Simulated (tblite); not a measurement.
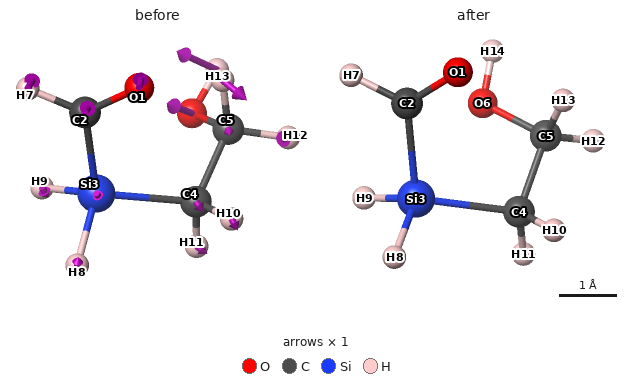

The structure of C$_{3}$H$_{8}$O$_{2}$Si before (left) and after (right) a relaxation, at one scale. The purple arrows give the displacements, at their true length.

Style: ball-and-stick. Shown from a free direction.

Theory: GFN2-xTB geometry optimisation, gas phase (tblite). 

Describe what moved and what it gained.

Answer. H14 moves most after the best rigid fit: 1.17 Å. Largest moves by element: H 1.17 Å, O 0.84 Å, C 0.44 Å, Si 0.19 Å. Near-neighbour distances that change, for instance: Si3–O6 3.332 → 2.644 Å, C2–Si3 1.854 → 1.922 Å, Si3–H9 1.491 → 1.460 Å, Si3–H8 1.489 → 1.471 Å. Among the angles between lasting bonds that change: Si3–C4–C5 114.8° → 106.1°, Si3–C4–H10 107.6° → 112.9°, H8–Si3–H9 105.4° → 110.4°. Among other motions, groups turn about C4–C5 by about 35°. After 134 geometry steps the energy has fallen by 24.7 kJ/mol. The run took 1.2 s on 1 thread of Arm Neoverse N1 (shared host).
